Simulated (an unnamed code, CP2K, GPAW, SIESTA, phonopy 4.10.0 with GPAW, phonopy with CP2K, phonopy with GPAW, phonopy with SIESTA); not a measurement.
# WS2 (P-6m2): zone-centre modes from displaced atoms, part 2 of 4

Wanted: relaxed cell and Γ modes of WS2 (P-6m2), from more than one program.

unnamed code; DFT LDA, scalar-relativistic, plane waves, PAW (first level; the others are named where they enter).

So far. Step 2 (A probe with smearing): A gap of 1.8 eV opens on this mesh, so the crystal is taken as an insulator. Step 4 (Tight relaxation): Little changed from the start: no atom moved by 0.005 Å and no cell edge by 0.1 %.

### Step 5. Reference phonons by linear response

Linear response needs no supercell and no finite shift, so it serves as the reference. The response to a field is asked too, for the Born charges and infrared strengths.

File input.yaml:

```yaml
crystal:
  lattice:
    - [3.125312372, 0.0, 0.0]
    - [-1.562656186, 2.7065999089, 0.0]
    - [0.0, 0.0, 30.0]
  atoms:
    - { symbol: W, position: [0.3333333333, 0.6666666667, 0.3333333333] }
    - { symbol: S, position: [0.6666666667, 0.3333333333, 0.3853525478] }
    - { symbol: S, position: [0.6666666667, 0.3333333333, 0.2813141189] }
  periodic: [true, true, false]
kpoints:
  mp_grid: { grid: [9, 9, 1] }
hamiltonian:
  xc: lda
scf:
  occupations: { method: fixed }
output:
  eigenvalues: true
phonons:
  method: dfpt
  dielectric: true
```

Run with:

```bash
dft run input.yaml --threads 2 --pin off --max-ram 5120MiB --backend cpu --events-out ev --progress --plain --runs-dir out
```

Numbers of over 12 decimals in the logs are rounded to 6 here.

Output:

```text
Warning: phonons.dielectric: true without phonons.rigid_motions: the static dielectric tensor ε⁰ will be withheld (ε∞, Z* and the rows of modes are given); for a crystal or a slab, whose only rigid motions are the translations, set phonons.rigid_motions: translations
[...]
Crystal: 3 atoms, lattice volume = 253.769 Å³
Basis set: ecut = 420 eV, 4925 PW (Γ), exchange–correlation on 48×48×432 points (8 copies of the dense FFT grid, shifted against one another)
Bands: 17, of which v1, the nominal top of the filled ones, is band 13 counted from 1 (12 counted from 0)
Symmetry: 12 space group operations
k-points: 25 of 81 (irreducible under 2 space group operations, time reversal used)
[...]
SCF iter   1: F=—  HF=-11871.603891 eV  |F-HF|=—  |Δ(HF+E_count)|=         —  Δρ=5.31e-3  dr2=1.66e-1  ethr=1.77e-3  ⟨swp⟩=7.9  Hψ=2982  notcnv=0  defer=42
[...]
SCF iter  10: F=-11871.583146 eV  HF=-11871.583146 eV  |F-HF|=7.28e-12  |Δ(HF+E_count)|=  8.00e-10  Δρ=1.84e-7  dr2=8.73e-11  ethr=1.00e-12  ⟨swp⟩=19.7  Hψ=5709  notcnv=0
SCF 1 converged in 10 iterations: F = -11871.583146 eV  dr2 = 8.73e-11
[...]
NSCF: frozen V_eff on 2 k-points
DFPT response loops at Γ: preconditioner auto → none (the input reference at scf.mixing.eps_inf says where Resta's filter doesn't serve); β = 0.50; Broyden in place of MSR1
── the response to a field inside a basis, on 12×12×1 k-points: an SCF that follows is theirs, and a resumed run solves both again ──
Bands: 14, of which v1, the nominal top of the filled ones, is band 13 counted from 1 (12 counted from 0)
k-points: 42
[...]
Eigensolver: Dense (42 Hₖ)
SCF iter   1: F=—  HF=-11871.577393 eV  |F-HF|=—  |Δ(HF+E_count)|=         —  Δρ=8.19e-5  dr2=3.87e-6  ethr=1.00e-1
[...]
SCF iter   4: F=-11871.577394 eV  HF=-11871.577394 eV  |F-HF|=9.02e-10  |Δ(HF+E_count)|=   1.30e-6  Δρ=1.87e-6  dr2=3.58e-9  ethr=4.33e-9
SCF 1 converged in 4 iterations: F = -11871.577394 eV  dr2 = 3.58e-9
[...]
SCF converged after 10 iterations
Free energy (F): -11871.583146 eV
[...]
Internal energy: -11871.583146 eV  (E = F + TS)
E sigma→0 (E₀):  -11871.583146 eV
Fermi energy:    -5.945306 eV
[...]
--- Band table (eV; the first three rows and the last of 25) ---
  k-point 0: bands = [... 9 lower, -8.1468, -7.5026, -7.5026, -6.1020, -2.8918, -2.8918, -2.6978, -2.6978]
  k-point 1: bands = [... 9 lower, -8.5986, -7.8284, -7.2633, -6.1904, -3.2217, -3.0494, -2.8902, -2.5073]
  k-point 2: bands = [... 9 lower, -8.4777, -8.0419, -7.4651, -6.6945, -3.6501, -3.2038, -2.8103, -1.7783]
  k-point 24: bands = [... 9 lower, -9.6564, -8.8986, -7.5881, -6.7259, -3.6138, -2.5906, -2.5522, -0.7669]
--- Phonons (Γ-DFPT): 4 representative perturbations + reference, on 25 of 81 k-points (Σ response iterations 23) ---
  k mesh reduced under 2 symmetry operations, with k and −k counted as one. Each operation leaves every solved perturbation unchanged. A smaller set is not considered because the run solves the response to a homogeneous field
  ASR residual: 7.125e-4 → 0.000e0 eV/Å²; symmetrization residual: 1.084e-5 eV/Å²
  ASR residual per site (eV/Å²): 7.13e-4 1.64e-5 1.64e-5
  Γ frequencies (cm⁻¹): 0.00 0.00 0.00 299.38 299.38 360.74 360.74 421.24 442.77
  ε∞ (high-frequency dielectric tensor):
        3.576471     0.000000    -0.000000
        0.000000     3.576471    -0.000000
       -0.000000    -0.000000     1.170639
  α∞ (the layer's polarisability for a field applied outside it; Å, Gaussian; ε∞ is over the cell's 30.000 Å):
        6.150872     0.000000    -0.000000
        0.000000     6.150872    -0.000000
       -0.000000    -0.000000     0.407371
  ε⁰ (static dielectric tensor): not given — the deck does not say what the cell's rigid motions are, and on a molecule in a box or a wire the rigid rotations would enter the sum over the modes at Γ. For a crystal or a slab, whose only rigid motions are the translations, set phonons.rigid_motions: translations.
  Born effective charges Z* (e; rows j = field, columns β = displacement):
    site 0:
        -0.70642   -0.00000    0.00000
        -0.00000   -0.70642    0.00000
         0.00000    0.00000   -0.06698
    site 1:
         0.35321    0.00000    0.00000
         0.00000    0.35321   -0.00000
         0.00000   -0.00000    0.03349
    site 2:
         0.35321    0.00000   -0.00000
         0.00000    0.35321    0.00000
        -0.00000    0.00000    0.03349
  Z* charge neutrality: 1.037e-3 e pre-enforcement
  solved inside a basis spanned on kpoints, on 12×12×1 k-points transformed towards the longest dipole: ε∞ is read to err by 9.8e-3, Z* by 1.5e-2 e (field_mesh: kpoints solves on kpoints); Z* is corrected for what the basis lacks
  optical modes at Γ without the LO–TO term, one row a degenerate level:
      ω (cm⁻¹)  modes    IR ((D/Å)²/amu)
        299.38      2             0.0000
        360.74      2             0.4844
        421.24      1             0.0000
        442.77      1             0.0022
```

Wall time 78 s (2 threads of Intel Xeon 6975P-C (Granite Rapids), shared host); peak memory 1 GiB; 2.4 min of CPU time.

Worked out from the results:

| Quantity | Value |
| --- | --- |
| sum-rule residual before enforcement | 7.13e-4 eV/Å² |
| miss of the charge sum rule | 0.001037 e |
| estimated error of the dielectric tensor | 0.009820 |
| estimated error of the Born charges | 0.01512 e |
| highest optical zone-centre mode (no LO-TO term) | 442.8 cm⁻¹ |
| lowest optical zone-centre mode | 299.4 cm⁻¹ |
| mean high-frequency dielectric constant | 2.775 |
| largest Born charge in size (third of the trace) | 0.4933 e |

No LO-TO term; unit eigenvectors of the mass-weighted matrix. The modes at Γ (shares of kinetic energy by element, %):

| mode | frequency (cm⁻¹) | W % | S % |
| --- | --- | --- | --- |
| 1 | 0.0 | 74 | 26 |
| 2 | 0.0 | 74 | 26 |
| 3 | 0.0 | 74 | 26 |
| 4 | 299.4 | 0 | 100 |
| 5 | 299.4 | 0 | 100 |
| 6 | 360.7 | 26 | 74 |
| 7 | 360.7 | 26 | 74 |
| 8 | 421.2 | 0 | 100 |
| 9 | 442.8 | 26 | 74 |

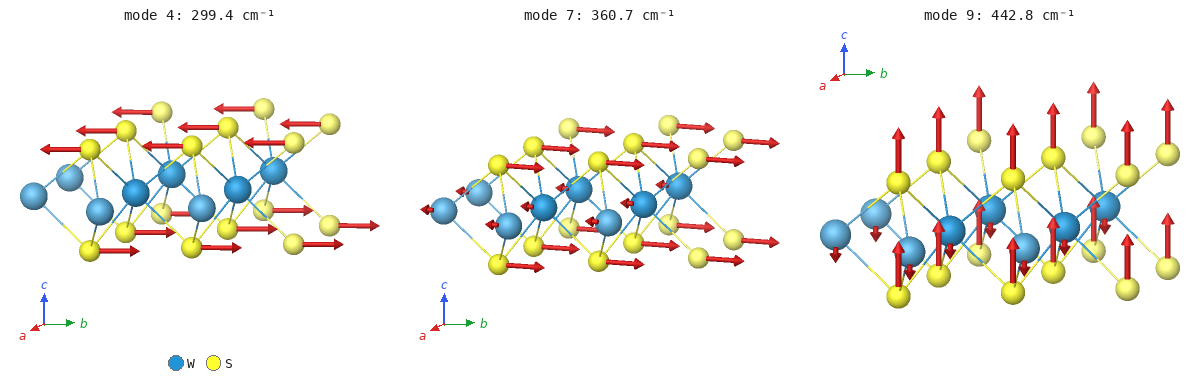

Displacement patterns of modes 4, 7 and 9 at Γ; arrows are exaggerated. 2×2×1 cells are drawn. Some periodic images of atoms are drawn too.

Transverse modes. Infrared lines, with heights relative to the strongest:

| position (cm⁻¹) | label | IR intensity ((D/Å)²/amu), degenerate modes summed, relative |
| --- | --- | --- |
| 299 | E'' | 0.0 |
| 361 | E' | 100 |
| 421 | A1' | 0.0 |
| 443 | A2'' | 0.5 |

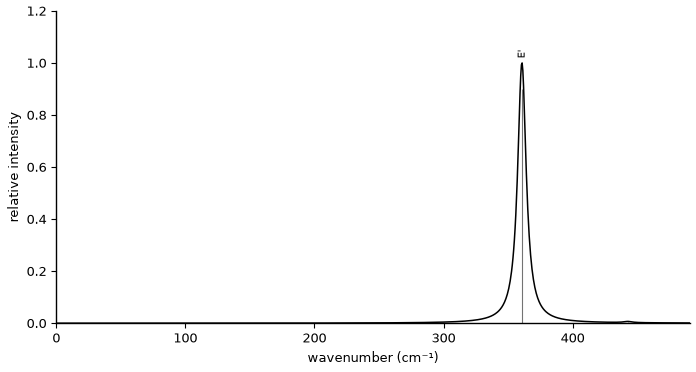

The infrared spectrum, broadened with Lorentzians of width 8 cm⁻¹; bars mark the lines.

The lowest optical mode at Γ lies at 299 cm⁻¹.

### Step 6. Relaxing the atoms, GPAW LDA

The cell is kept, and the atoms are brought to rest at this level, so that the force constants belong to its own geometry. Plane waves don't move with the atoms and converge with the cutoff; the PAW setups add fixed atomic parts.

This step: DFT LDA, scalar-relativistic, plane waves, GPAW PAW setups (GPAW 26.7.0).

File relax.py:

```python
import os
import numpy as np
from ase.io import read, write
from gpaw import GPAW, PW, FermiDirac
from ase.constraints import FixSymmetry
from ase.optimize import BFGS

def calculator(label):
    return GPAW(mode=PW(600), xc='LDA', kpts={'size': (9, 9, 1), 'gamma': True}, occupations=FermiDirac(0.01),
                convergence={'forces': 1e-4, 'density': 1e-7}, maxiter=200, txt=label + '.txt')

atoms = read('POSCAR')
atoms.set_constraint(FixSymmetry(atoms, symprec=1e-3))
atoms.calc = calculator('relax')
opt = BFGS(atoms, trajectory='relax.traj')
if not opt.run(fmax=0.002, steps=80):
    raise RuntimeError('relaxation not converged')
print('cell', atoms.cell.cellpar().round(4), 'volume per atom', round(atoms.get_volume() / len(atoms), 4))
```

File POSCAR:

```
W  S 
 1.0000000000000000
     3.1253123719531559    0.0000000000288669    0.0000000000000000
    -1.5626561860015773    2.7065999088588000    0.0000000000000000
     0.0000000000000000    0.0000000000000000   30.0000000000000000
 W   S  
   1   2
Direct
  0.3333333333333333  0.6666666666666666  0.3333333333333333
  0.6666666666666666  0.3333333333333333  0.3853525477994080
  0.6666666666666666  0.3333333333333333  0.2813141188672585
```

Run with:

```bash
mpirun -n 2 gpaw python relax.py
```

Output:

```text
[clock times left out]
Step          Energy          fmax
BFGS:    0      -24.864979        0.054882
BFGS:    1      -24.865052        0.038555
BFGS:    2      -24.865123        0.000136
cell [  3.1253   3.1253  30.      90.      90.     120.    ] volume per atom 84.5897
cell [  3.1253   3.1253  30.      90.      90.     120.    ] volume per atom 84.5897
```

No atom moved by 0.005 Å in the relaxation.

The free energy falls by 0.0 meV an atom, and the optimiser's largest gradient ends at 1.4e-4 eV/Å.

### Step 7. Forces on displaced atoms, GPAW LDA

At the zone centre all cells move alike, so single atoms of the unit cell are moved, by 0.03 Å along the few directions that symmetry leaves unlike. In this tall cell the chosen directions point almost along c, so the in-plane shifts are only some thousandths of an Å and the in-plane and shear modes carry more noise.

File forces.py:

```python
import os
import numpy as np
from ase.io import read, write
from gpaw import GPAW, PW, FermiDirac
from glob import glob
from ase.parallel import parprint, world

def calculator(label):
    return GPAW(mode=PW(600), xc='LDA', kpts={'size': (9, 9, 1), 'gamma': True}, occupations=FermiDirac(0.01),
                convergence={'forces': 1e-4, 'density': 1e-7}, maxiter=200, txt=label + '.txt')

forces = []
for name in sorted(glob('POSCAR-*')):
    atoms = read(name, format='vasp')
    atoms.calc = calculator(name.replace('POSCAR', 'disp'))
    forces.append(atoms.get_forces())
    parprint(name, 'energy', round(atoms.get_potential_energy(), 6), 'eV  largest force', round(float(abs(forces[-1]).max()), 5), 'eV/A', flush=True)
if world.rank == 0:
    np.save('forces.npy', np.array(forces))
```

File POSCAR:

```
W  S 
 1.0000000000000000
     3.1253123808536141    0.0000000000000000    0.0000000000000000
    -1.5626561904268070    2.7065999165812560    0.0000000000000000
     0.0000000000000000    0.0000000000000000   30.0000000000000000
 W   S  
   1   2
Direct
  0.3333333333333332  0.6666666666666666  0.3333333333333333
  0.6666666666666666  0.3333333333333333  0.3852646833333333
  0.6666666666666666  0.3333333333333333  0.2814019833333333
```

File displace.py:

```python
import phonopy
from phonopy.interface.calculator import read_crystal_structure, write_supercells_with_displacements

cell, info = read_crystal_structure('POSCAR', interface_mode='vasp')
ph = phonopy.Phonopy(cell, supercell_matrix=[1, 1, 1], primitive_matrix='P')
ph.generate_displacements(distance=0.03)
write_supercells_with_displacements('vasp', ph.supercell, ph.supercells_with_displacements)
ph.save('phonopy_disp.yaml')
print(len(ph.supercells_with_displacements), 'displaced supercells of', len(ph.supercell), 'atoms')
```

Run with:

```bash
python displace.py
mpirun -n 2 gpaw python forces.py
```

Output:

```text
POSCAR-001 energy -24.849804 eV  largest force 1.01914 eV/A
POSCAR-002 energy -24.856799 eV  largest force 0.54847 eV/A
POSCAR-003 energy -24.856409 eV  largest force 0.58657 eV/A
```

The largest force components lie between 0.55 and 1.0 eV/Å.

### Step 8. From forces to phonons, GPAW LDA

Forces over shifts give the constants, symmetry fills in the rest, and the drift of the forces is removed so that the acoustic modes vanish at Γ.

File phonons.py:

```python
import numpy as np
import phonopy

ph = phonopy.load('phonopy_disp.yaml', produce_fc=False, is_nac=False)
f = np.load('forces.npy')
ph.forces = f - f.mean(axis=1, keepdims=True)
ph.produce_force_constants()
ph.symmetrize_force_constants()
ph.run_qpoints([[0, 0, 0]])
print('THz', np.round(ph.qpoints.frequencies[0], 3))
ph.set_irreps([0, 0, 0], degeneracy_tolerance=0.05)
ph.show_irreps()
```

Run with:

```bash
python phonons.py
```

Output:

```text
THz [-0.     0.     0.     8.96   8.96  10.806 10.806 12.638 13.251]

-------------------------------
  Irreducible representations
-------------------------------
q-point: [0. 0. 0.]
Point group: -6m2
Point group at q-point: -6m2

Original rotation matrices:

     1         2         3         4         5         6
 --------  --------  --------  --------  --------  --------
  1  0  0  -1  1  0   0 -1  0   1  0  0  -1  1  0   0 -1  0
  0  1  0  -1  0  0   1 -1  0   0  1  0  -1  0  0   1 -1  0
  0  0  1   0  0 -1   0  0  1   0  0 -1   0  0  1   0  0 -1

     7         8         9        10        11        12
 --------  --------  --------  --------  --------  --------
  0 -1  0   1  0  0  -1  1  0   0 -1  0   1  0  0  -1  1  0
 -1  0  0   1 -1  0   0  1  0  -1  0  0   1 -1  0   0  1  0
  0  0 -1   0  0  1   0  0 -1   0  0  1   0  0 -1   0  0  1

Transformation matrix:

 1.000  0.000  0.000
 0.000  1.000  0.000
 0.000  0.000  1.000

Rotation matrices after transformation matrix:

     E        S3        C3        sgh       C3        S3
 --------  --------  --------  --------  --------  --------
  1  0  0  -1  1  0   0 -1  0   1  0  0  -1  1  0   0 -1  0
  0  1  0  -1  0  0   1 -1  0   0  1  0  -1  0  0   1 -1  0
  0  0  1   0  0 -1   0  0  1   0  0 -1   0  0  1   0  0 -1

    C'2       sgv       C'2       sgv       C'2       sgv
 --------  --------  --------  --------  --------  --------
  0 -1  0   1  0  0  -1  1  0   0 -1  0   1  0  0  -1  1  0
 -1  0  0   1 -1  0   0  1  0  -1  0  0   1 -1  0   0  1  0
  0  0 -1   0  0  1   0  0 -1   0  0  1   0  0 -1   0  0  1

Character table:

  1 (  -0.000): Not found. Try adjusting tolerance value in IRREPS.
    ( 3,   0.0) ( 2, 180.0) ( 0,   0.0) ( 1,   0.0) ( 0,   0.0) ( 2, 180.0)
    ( 1, 180.0) ( 1,   0.0) ( 1, 180.0) ( 1,   0.0) ( 1, 180.0) ( 1,   0.0)

  4 (   8.960): E''
    ( 2,   0.0) ( 1,   0.0) ( 1, 180.0) ( 2, 180.0) ( 1, 180.0) ( 1,   0.0)
    ( 0,   0.0) ( 0,   0.0) ( 0,   0.0) ( 0,   0.0) ( 0,   0.0) ( 0,   0.0)

  6 (  10.806): E'
    ( 2,   0.0) ( 1, 180.0) ( 1, 180.0) ( 2,   0.0) ( 1, 180.0) ( 1, 180.0)
    ( 0,   0.0) ( 0,   0.0) ( 0,   0.0) ( 0,   0.0) ( 0,   0.0) ( 0,   0.0)

  8 (  12.638): A1'
    ( 1,   0.0) ( 1,   0.0) ( 1,   0.0) ( 1,   0.0) ( 1,   0.0) ( 1,   0.0)
    ( 1,   0.0) ( 1,   0.0) ( 1,   0.0) ( 1,   0.0) ( 1,   0.0) ( 1,   0.0)

  9 (  13.251): A2''
    ( 1,   0.0) ( 1, 180.0) ( 1,   0.0) ( 1, 180.0) ( 1,   0.0) ( 1, 180.0)
    ( 1, 180.0) ( 1,   0.0) ( 1, 180.0) ( 1,   0.0) ( 1, 180.0) ( 1,   0.0)
```

Worked out from the results:

- highest optical zone-centre mode (no LO-TO term): 442.0 cm⁻¹
- lowest optical zone-centre mode: 298.9 cm⁻¹

No LO-TO term; unit eigenvectors of the mass-weighted matrix. The modes at Γ (shares of kinetic energy by element, %):

| mode | frequency (cm⁻¹) | W % | S % |
| --- | --- | --- | --- |
| 1 | 0.0 | 74 | 26 |
| 2 | 0.0 | 74 | 26 |
| 3 | 0.0 | 74 | 26 |
| 4 | 298.9 | 0 | 100 |
| 5 | 298.9 | 0 | 100 |
| 6 | 360.4 | 26 | 74 |
| 7 | 360.4 | 26 | 74 |
| 8 | 421.5 | 0 | 100 |
| 9 | 442.0 | 26 | 74 |

The highest optical mode goes from 442.8 cm⁻¹ in the first level to 442.0 cm⁻¹ in the same cell.

### Step 9. The two compared: unnamed-code LDA and GPAW LDA 600

Modes are matched by rank at each shared wavevector, so modes of unlike symmetry can be paired where their order differs.

Numbers from this step:

* root-mean-square difference: 0.47 cm⁻¹
* largest difference: 0.75 cm⁻¹

Mode numbers are those of the first run; the acoustic modes at Γ are left out. Frequencies side by side, by row:

| q (reciprocal lattice) | mode | unnamed-code LDA (cm⁻¹) | GPAW LDA 600 (cm⁻¹) |
| --- | --- | --- | --- |
| 0 0 0 | 4 | 299.4 | 298.9 |
| 0 0 0 | 5 | 299.4 | 298.9 |
| 0 0 0 | 6 | 360.7 | 360.4 |
| 0 0 0 | 7 | 360.7 | 360.4 |
| 0 0 0 | 8 | 421.2 | 421.6 |
| 0 0 0 | 9 | 442.8 | 442 |

The largest difference on the solved modes is 0.75 cm⁻¹, 0.17 % of the first level's highest frequency.

### Step 10. Relaxing the atoms, SIESTA LDA DZP

The cell is kept, and the atoms are brought to rest at this level, so that the force constants belong to its own geometry. Strictly confined atomic orbitals (DZP) keep the basis small; forces then carry an error of the basis and a ripple from the real-space grid.

This step: DFT LDA, numerical atomic orbitals (DZP), PseudoDojo norm-conserving pseudopotentials converted to PSML (SIESTA 5.4.2).

File relax.py:

```python
import os
import numpy as np
from ase.io import read, write
from ase.units import Rydberg
from ase.calculators.siesta import Siesta
from ase.calculators.siesta.parameters import Species
from ase.constraints import FixSymmetry
from ase.optimize import BFGS

def calculator(label):
    return Siesta(label='siesta', directory=label, command='mpirun -n 2 siesta < PREFIX.fdf > PREFIX.out', xc='PW92', basis_set='DZP',
                  energy_shift=0.005 * Rydberg, mesh_cutoff=500 * Rydberg, spin='non-polarized', pseudo_path=os.path.abspath('pseudo'), symlink_pseudos=True,
                  species=[Species(symbol=e, basis_set='DZP', pseudopotential=e + '.psml') for e in ['W', 'S']],
                  fdf_arguments={'kgrid.MonkhorstPack': ['9 0 0 0.0', '0 9 0 0.0', '0 0 1 0.0'], 'SCF.DM.Tolerance': 1e-6, 'MaxSCFIterations': 200, 'SCF.MustConverge': True,
                                 'ElectronicTemperature': '0.01 eV', 'SCF.Mixer.Weight': 0.2, 'SCF.Mixer.History': 8, 'Diag.ParallelOverK': True})

atoms = read('POSCAR')
atoms.set_constraint(FixSymmetry(atoms, symprec=1e-3))
atoms.calc = calculator('relax')
opt = BFGS(atoms, trajectory='relax.traj')
if not opt.run(fmax=0.002, steps=80):
    raise RuntimeError('relaxation not converged')
print('cell', atoms.cell.cellpar().round(4), 'volume per atom', round(atoms.get_volume() / len(atoms), 4))
```

File POSCAR:

```
W  S 
 1.0000000000000000
     3.1253123719531559    0.0000000000288669    0.0000000000000000
    -1.5626561860015773    2.7065999088588000    0.0000000000000000
     0.0000000000000000    0.0000000000000000   30.0000000000000000
 W   S  
   1   2
Direct
  0.3333333333333333  0.6666666666666666  0.3333333333333333
  0.6666666666666666  0.3333333333333333  0.3853525477994080
  0.6666666666666666  0.3333333333333333  0.2813141188672585
```

Run with:

```bash
python relax.py
```

Output:

```text
[clock times left out]
Step          Energy          fmax
BFGS:    0    -2669.187919        0.319791
BFGS:    1    -2669.190381        0.219514
BFGS:    2    -2669.192621        0.005776
BFGS:    3    -2669.192623        0.000080
cell [  3.1253   3.1253  30.      90.      90.     120.    ] volume per atom 84.5897
```

Hardware: 2 MPI ranks.

The steps of the relaxation:

| step | energy less that of the first step (eV) | largest force (eV/Å) |
| --- | --- | --- |
| 1 | 0.0000 | 0.3198 |
| 2 | -0.0025 | 0.2195 |
| 3 | -0.0047 | 0.0058 |
| 4 | -0.0047 | 0.0001 |

The atoms that moved most (Å):

| atom | dx | dy | dz | length |
| --- | --- | --- | --- | --- |
| S2 | 0.000 | 0.000 | 0.015 | 0.015 |
| S3 | 0.000 | 0.000 | -0.015 | 0.015 |

The relaxed structure:

```xyz
3
Lattice="3.1253 0.0000 0.0000 -1.5627 2.7066 0.0000 0.0000 0.0000 30.0000" Properties=species:S:1:pos:R:3
W     0.0000    1.8044   10.0000
S     1.5627    0.9022   11.5754
S     1.5627    0.9022    8.4246
```

The free energy falls by 1.6 meV an atom, and the optimiser's largest gradient ends at 8.0e-5 eV/Å.

(Part 2 of 4 ends here.)

[Host names and launcher messages were left out of these logs when they were recorded.]

[Logs are printed without paths, hosts, clocks, repeated set-up lines and the standing remarks that a program may print on its own settings, such as how far it seeks lower states.]

[Hosts, paths, dates, database ids (printed as entryN), source tags and the programs' standing remarks are cut or masked in the printed files.]
